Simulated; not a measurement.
**Si4H9F: molecular dynamics (part 3 of 3)**

Si4H9F; RKS B3LYP-D4/STO-3G. It belongs to a series of runs on one base structure; here: dynamics from the start.

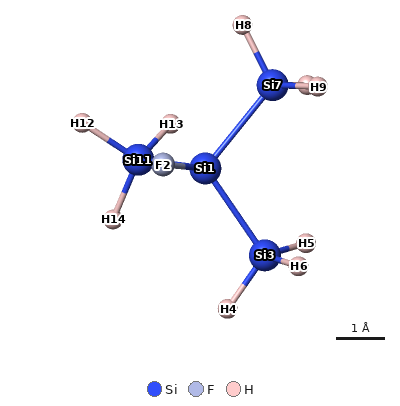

Figure 1. The geometry at step 107 of the log (ball-and-stick view, seen at a tilt; atoms are numbered from 1 in the order of the input).

## Trajectory as extended XYZ, continued
```
14
Properties=species:S:1:pos:R:3:forces:R:3 step=64 time_fs=32.0 energy=-33971.33498 temperature=233.3
Si    0.0106   -0.0669    0.0759    0.4928  -0.7256  -0.8844
F    -0.0232   -0.2242    1.7269    0.1048  -0.0676   0.1394
Si    2.1491    0.0871   -0.7574   -0.1731  -0.0971  -0.4824
H     2.8451   -1.1605   -0.6895    0.0630  -0.4610   0.0551
H     2.1895    0.4653   -2.1702   -0.2919  -0.0680   0.4165
H     3.0078    1.0067   -0.0883    0.1297   0.4873   0.3729
Si   -1.0315    1.8214   -0.5094   -1.0848   0.6580   0.0568
H    -2.4716    1.8693   -0.1483    1.0069   0.0829   0.0933
H    -0.2455    2.8691    0.1049   -0.3948   0.2311   0.1015
H    -1.0255    2.1092   -1.9213    0.2112  -0.2240  -0.1635
Si   -1.0195   -1.8454   -0.9335   -1.0264   0.4674   0.7905
H    -2.2779   -2.0940   -0.2454    0.1890   0.0868  -0.0605
H    -1.4099   -1.5366   -2.2773    0.1593   0.1153  -0.3688
H    -0.3595   -3.1012   -0.9165    0.6143  -0.4854  -0.0664
14
Properties=species:S:1:pos:R:3:forces:R:3 step=75 time_fs=37.5 energy=-33971.31862 temperature=181.6
Si    0.0225   -0.0771    0.0635    0.5537  -0.4383  -0.6594
F    -0.0269   -0.2248    1.7144    0.1787  -0.0948   0.2322
Si    2.1520    0.0737   -0.7677    1.3793  -0.1843   0.5502
H     2.8465   -1.2305   -0.6996   -0.4151   0.6468  -0.0297
H     2.2361    0.4866   -2.1629   -0.3274  -0.0701   0.2609
H     3.0315    1.0221   -0.0283   -0.7355  -0.5886  -0.4078
Si   -1.0138    1.8178   -0.5108    1.1646   0.3808  -0.1217
H    -2.3486    1.7784   -0.0578   -0.9383   0.3313   0.1985
H    -0.2431    2.8988    0.0761   -0.4239   0.0390   0.0909
H    -0.9302    2.0380   -1.9291   -0.2412  -0.0856  -0.2007
Si   -1.0214   -1.8438   -0.9172    0.2506  -0.2570  -0.1197
H    -2.2337   -2.1154   -0.1946   -0.1991  -0.2185   0.0255
H    -1.3670   -1.5030   -2.2609   -0.3070   0.3872  -0.3379
H    -0.2819   -3.0751   -1.1352    0.0606   0.1522   0.5188
14
Properties=species:S:1:pos:R:3:forces:R:3 step=86 time_fs=43.0 energy=-33971.29199 temperature=138.4
Si    0.0299   -0.0902    0.0575    0.5528   0.0254  -0.4843
F    -0.0295   -0.2262    1.7026    0.2296  -0.1549   0.5195
Si    2.1541    0.0718   -0.7722   -1.2220  -0.3010  -0.0017
H     2.7440   -1.2012   -0.7354    0.6948  -0.9833   0.1262
H     2.2027    0.4730   -2.1363   -0.2568   0.2060  -0.5779
H     2.9513    0.9863   -0.0788    0.7823   0.7890   0.7846
Si   -0.9990    1.8134   -0.5161   -0.8339  -0.3179  -0.1138
H    -2.3721    1.8070    0.0223    0.5446   0.1863  -0.6004
H    -0.3066    2.9153    0.0700    0.1658   0.4678   0.0587
H    -0.9170    1.9022   -1.9735   -0.3489   0.2118   0.4432
Si   -1.0259   -1.8375   -0.9022   -0.2075   0.0056  -1.1077
H    -2.2042   -2.1759   -0.1436   -0.0851  -0.1777  -0.0291
H    -1.4379   -1.4045   -2.2390   -0.1169   0.0103   0.4995
H    -0.2659   -3.0292   -1.2203    0.1012   0.0325   0.4831
14
Properties=species:S:1:pos:R:3:forces:R:3 step=96 time_fs=48.0 energy=-33971.32878 temperature=159.5
Si    0.0402   -0.0943    0.0549    0.0388   0.0735  -0.1091
F    -0.0290   -0.2417    1.7032    0.2528  -0.1189   0.3711
Si    2.1409    0.0709   -0.7755    1.4041  -0.9222   0.2816
H     2.7827   -1.3070   -0.7162   -0.4933   1.5819  -0.1041
H     2.1088    0.4799   -2.1885   -0.0004  -0.1278   0.6254
H     2.9884    1.0384   -0.0113   -0.6090  -0.7651  -0.6503
Si   -1.0028    1.8133   -0.5214   -0.3201   0.1916   0.6172
H    -2.3704    1.8572   -0.0302    0.1186  -0.0360  -0.3208
H    -0.3495    2.9672    0.0694    0.0333  -0.0919  -0.2697
H    -0.9526    1.8743   -1.9541   -0.1687   0.2987  -0.2531
Si   -1.0313   -1.8393   -0.9002   -0.1866   0.0596   0.1808
H    -2.1474   -2.2645   -0.1055   -0.2167  -0.0573   0.1924
H    -1.5629   -1.3637   -2.1306   -0.2615   0.1362  -0.5817
H    -0.2745   -3.0130   -1.2081    0.4087  -0.2222   0.0204
14
Properties=species:S:1:pos:R:3:forces:R:3 step=107 time_fs=53.5 energy=-33971.37974 temperature=166.9
Si    0.0570   -0.0932    0.0532   -0.6802  -0.1061   0.4224
F    -0.0276   -0.2603    1.7187    0.2581  -0.0010  -0.2594
Si    2.1333    0.0605   -0.7765   -0.8098   0.2049   0.4095
H     2.8046   -1.1659   -0.6980    0.6432  -1.0752  -0.1446
H     1.9749    0.4747   -2.1298    0.2345   0.1738  -0.5319
H     2.8813    0.9923   -0.0220    0.5436   0.6993   0.2182
Si   -1.0105    1.8231   -0.5235    0.2121   0.3276  -0.4144
H    -2.3853    1.8713   -0.1442   -0.4436  -0.0859   0.2806
H    -0.3773    3.0042    0.0395   -0.0264  -0.1722  -0.1328
H    -1.0275    1.9541   -1.9720    0.1727   0.0290   0.2168
Si   -1.0421   -1.8385   -0.9022   -0.7516  -0.2492  -0.0784
H    -2.1074   -2.3430   -0.0354    0.2860   0.2656  -0.1949
H    -1.7137   -1.3436   -2.1174    0.4518  -0.4372   0.3986
H    -0.2152   -3.0113   -1.1716   -0.0905   0.4266  -0.1898
14
Properties=species:S:1:pos:R:3:forces:R:3 step=118 time_fs=59.0 energy=-33971.31687 temperature=131.6
Si    0.0567   -0.0972    0.0498   -0.9182  -0.0941   0.7142
F    -0.0234   -0.2851    1.7287    0.2111   0.1045  -0.7481
Si    2.1312    0.0449   -0.7722    0.8461   0.3498  -0.4633
H     2.9308   -1.1820   -0.7497   -0.3965   0.3223  -0.1100
H     1.9266    0.4960   -2.1678    0.3853  -0.2968   0.7447
H     2.9126    1.0499   -0.0497   -0.2366  -0.2209  -0.3430
Si   -1.0088    1.8426   -0.5228   -1.0119   0.2117  -0.0733
H    -2.4560    1.8594   -0.1961    0.9632   0.0048   0.2607
H    -0.3360    3.0136    0.0012   -0.1825  -0.0721   0.2121
H    -1.0644    2.0765   -1.9428    0.3397  -0.2511  -0.2410
Si   -1.0539   -1.8390   -0.9070    0.2499  -0.1571   1.2784
H    -1.9939   -2.4015    0.0257   -0.2792   0.1498   0.1204
H    -1.7819   -1.4230   -2.0464   -0.2495   0.0658  -0.8236
H    -0.1782   -2.9474   -1.1447    0.2791  -0.1165  -0.5283
14
Properties=species:S:1:pos:R:3:forces:R:3 step=129 time_fs=64.5 energy=-33971.38543 temperature=123.5
Si    0.0465   -0.1075    0.0563   -0.5998   0.5239   0.1916
F    -0.0230   -0.2995    1.7255    0.1630   0.0647  -0.5280
Si    2.1382    0.0455   -0.7751    0.4771  -0.0005   0.3640
H     2.9615   -1.1397   -0.8088   -0.1836  -0.1853   0.0935
H     1.9847    0.4768   -2.1208   -0.0567   0.1506  -0.6499
H     2.9303    1.0570   -0.1253   -0.0043   0.1334   0.1574
Si   -1.0129    1.8603   -0.5239    1.0571  -0.1148  -0.9260
H    -2.3773    1.8717   -0.1696   -0.9007   0.0491   0.4788
H    -0.3473    3.0232   -0.0007   -0.0260   0.0952   0.3739
H    -1.0075    2.1190   -1.9644    0.0956  -0.4182   0.3513
Si   -1.0615   -1.8354   -0.9056   -0.0596  -0.5758   0.1503
H    -1.9476   -2.4072    0.0926   -0.0031   0.0611  -0.1820
H    -1.8769   -1.4803   -2.0671    0.3839  -0.0806   0.2844
H    -0.1099   -2.8949   -1.2364   -0.3431   0.2972  -0.1594
14
Properties=species:S:1:pos:R:3:forces:R:3 step=139 time_fs=69.5 energy=-33971.41123 temperature=110.1
Si    0.0344   -0.1064    0.0704   -0.2246   0.7369  -0.7513
F    -0.0158   -0.3186    1.7121    0.1038   0.0188   0.2512
Si    2.1401    0.0516   -0.7734   -0.3070   0.5871  -1.0111
H     2.8985   -1.1498   -0.8276    0.2620  -0.6025   0.2043
H     2.0133    0.4693   -2.1792   -0.0705  -0.1687   0.6000
H     2.9464    1.0675   -0.1613    0.1227   0.1475   0.2959
Si   -1.0031    1.8679   -0.5291   -0.3751  -0.1244   0.7502
H    -2.4080    1.8947   -0.0932    0.5653  -0.0181  -0.2713
H    -0.3647    3.0328    0.0374    0.0451  -0.0440   0.1924
H    -0.9489    2.1062   -1.9422   -0.0910  -0.2139  -0.3459
Si   -1.0638   -1.8339   -0.9012    0.0144   0.2041  -0.7292
H    -1.9227   -2.4035    0.0815   -0.3640  -0.4012   0.2949
H    -1.8786   -1.5015   -2.0725    0.2732   0.1080   0.4626
H    -0.1199   -2.8210   -1.3550    0.0457  -0.2298   0.0574
14
Properties=species:S:1:pos:R:3:forces:R:3 step=150 time_fs=75.0 energy=-33971.43431 temperature=104.3
Si    0.0239   -0.1010    0.0756   -0.0196   0.6328  -1.0859
F    -0.0042   -0.3418    1.7054    0.0663   0.0361   0.5474
Si    2.1351    0.0542   -0.7743    0.5959  -0.7726   0.4254
H     2.8347   -1.2490   -0.7427   -0.2996   0.7465   0.0758
H     2.0274    0.4023   -2.1613   -0.0598   0.1268  -0.2855
H     2.9874    1.0616   -0.1463   -0.2678  -0.2977  -0.0874
Si   -0.9939    1.8721   -0.5278    0.7110  -0.1046   0.2609
H    -2.3553    1.8893   -0.0901   -0.4713   0.0491  -0.1314
H    -0.3506    3.0024    0.1226   -0.0509  -0.1447  -0.1637
H    -0.8909    2.0765   -1.9700   -0.1749  -0.0881   0.3764
Si   -1.0619   -1.8377   -0.9067    0.2093  -0.4786   0.7247
H    -1.9121   -2.4648    0.1028    0.1973   0.0319  -0.3752
H    -1.8775   -1.4708   -2.0113   -0.4144   0.3309  -0.4178
H    -0.1319   -2.8165   -1.4255   -0.0216  -0.0678   0.1361
```

The run was set up as follows.

## The input
```yaml
crystal:
  periodic: [false, false, false]
  atoms:
    - { symbol: Si, position_ang: [0.008125, -0.072759, 0.016838] }
    - { symbol: F, position_ang: [0.026629, -0.260773, 1.673955] }
    - { symbol: Si, position_ang: [2.146791, 0.051818, -0.749275] }
    - { symbol: H, position_ang: [2.919976, -1.114264, -0.386734] }
    - { symbol: H, position_ang: [2.146567, 0.143321, -2.19182] }
    - { symbol: H, position_ang: [2.836653, 1.214927, -0.239172] }
    - { symbol: Si, position_ang: [-1.106052, 1.839017, -0.512984] }
    - { symbol: H, position_ang: [-2.494369, 1.785656, -0.114607] }
    - { symbol: H, position_ang: [-0.512175, 2.999594, 0.110891] }
    - { symbol: H, position_ang: [-1.070864, 2.046973, -1.942948] }
    - { symbol: Si, position_ang: [-1.042004, -1.855854, -0.929156] }
    - { symbol: H, position_ang: [-2.338355, -2.095006, -0.335475] }
    - { symbol: H, position_ang: [-1.245163, -1.61322, -2.339958] }
    - { symbol: H, position_ang: [-0.266358, -3.069331, -0.802055] }
basis:
  gaussian: { orbitals: STO-3G }
hamiltonian:
  xc: b3lyp
  dispersion: d4
md:
  timestep: 0.5
  n_steps: 150
  ensemble: nvt_langevin
  temperature: 200.0
  initial_velocities: maxwell_boltzmann
  seed: 691490
  friction: 0.05
  temperature_schedule:
    - { n_steps: 37, end_temperature: 200.0 }
    - { n_steps: 113, end_temperature: 50.0 }
```

Run as:
```bash
dft run input.yaml --threads 1 --pin off --max-ram 2048MiB --backend cpu --events-out ev --progress --plain --runs-dir out
```

## Results in brief

| quantity | value |
| --- | --- |
| outcome | finished |
| mean temperature over the second half | 137 K |
| trajectory | 150 steps, 75 fs |
| ensemble | nvt_langevin |
| temperature in the input | 200.0 K |
| time step | 0.5 fs |
| potential energy (last step) | −33971.4345 eV |
| mean-field energy (last step) | −33970.7953 eV |
| largest force (length of the vector) (last step) | 1.257 eV/Å |
| hardware | 1 thread of Arm Neoverse V1, 24 GiB of memory available, shared host |
| wall time | 9.2 min |
| peak memory | 0.13 GiB |

## Remarks

So short a trajectory is not equilibrated. The logged temperature at the start can lie below the typed one, since it is counted over all degrees of freedom. The thermostat's set value was ramped during the run, so the run isn't at equilibrium.
